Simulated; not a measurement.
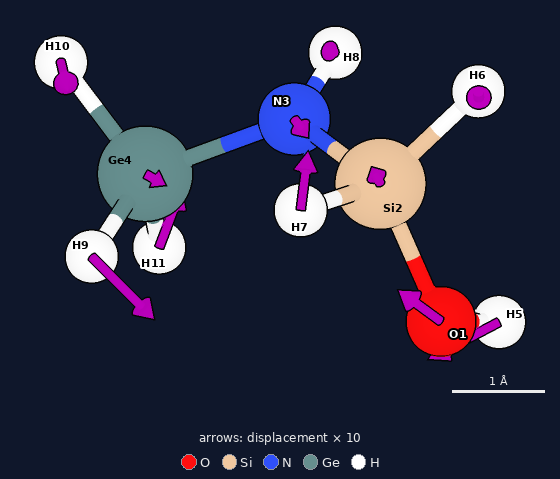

This is a relaxation of GeSiNH$_{7}$O. The starting structure is drawn; purple arrows show the displacements, 10 times their true length. The two geometries are superimposed by the best rigid fit.

A ball-and-stick model, seen at a tilt.

The start comes from PBE-D4/def2-SVP.

Method: RKS PBE0-D4/def2-TZVP. Set-up: force threshold 0.005 eV/Å; at most 150 steps.

Q: Atoms of which element are displaced furthest, and by how much?

A: Hydrogen: up to 0.11 Å, against 0.07 Å for oxygen.

Q: What happened in the run?

A: The energy falls by 6.01 kJ/mol in 10 accepted moves (11 points after the start). Largest force component: 0.75 eV/Å at the start, 0.0035 eV/Å at the end. The line search rejected the trial step at point 3 of the run, counted from 0. The atom that moves furthest after the best rigid fit is H9 (0.11 Å). Largest moves by element: H 0.11 Å, O 0.07 Å, N 0.03 Å, Ge 0.03 Å, Si 0.03 Å. Some distances before and after: O1–Si2 1.686 → 1.648 Å, Si2–N3 1.742 → 1.711 Å, Si2–H6 1.508 → 1.489 Å, N3–Ge4 1.858 → 1.841 Å. Among the angles between lasting bonds that change: Si2–O1–H5 114.8° → 117.5°. Cost: 39 s on 4 threads of Arm Neoverse V2 (shared host).
